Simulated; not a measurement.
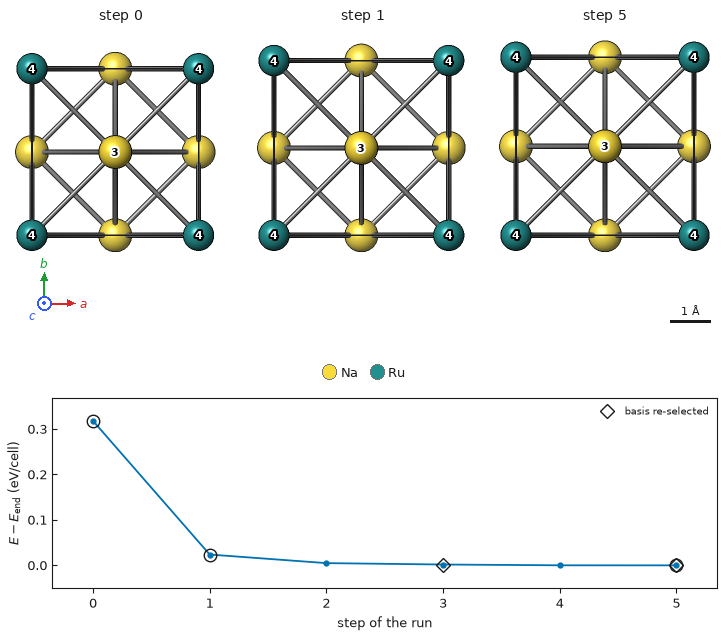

Frames of a relaxation of solid Na3Ru (built on the Cu3Au (L1_2)_221 type) (coarse preliminary run), marked on the history of the run. The picture is a ball-and-stick view of the cell of the calculation, seen along the c axis.

Case: Cu3Au (L1_2) type (Pm-3m, No. 221).

These are results of DFT PBE, scalar-relativistic, plane waves, PAW, not measurements. Set-up: plane-wave cutoff 420 eV; k-point mesh 4 × 4 × 4; occupations gaussian; smearing width 0.1 eV; no spin polarisation; cell and atoms relaxed; force threshold 0.04 eV/Å; at most 70 steps.

### What happens along the run?

The atoms keep their places relative to the cell (all moves are under 0.005 Å). The volume changes by +22.1 %, with a = b = c 4.187 → 4.475 Å (+6.9 %). Some distances before and after: Na–Na 2.961 → 3.164 Å, Na–Ru 2.961 → 3.164 Å. The space group stays Pm-3m (No. 221). The energy falls by 0.318 eV per cell of the calculation in 3 accepted moves (5 points after the start). All forces vanish by symmetry, so only the cell relaxes. The pressure goes from 7.48 to 0.01 GPa. At 2 points the geometry stayed and the basis and grid were re-selected for the new cell (energy shift of 3.1 meV per cell of the calculation at most each time). From step 0 to 1: volume +15.5 %, energy −0.294 eV per cell of the calculation. From step 1 to 5: volume +5.7 %, energy −23.8 meV per cell of the calculation.

Limits of the set-up: the k-point mesh is coarse for a cell with partly filled bands.

Timing: the PBE cell relaxation behind this (4 atoms in its input) took 8.4 s (wall time) on one thread of Arm Neoverse V1, with a peak memory of 0.31 GiB. Launch command: `dft run input.yaml --threads 1 --pin off --max-ram 2560MiB --backend cpu --events-out ev --progress --plain --runs-dir out`. The host was shared, and the program was a development build.
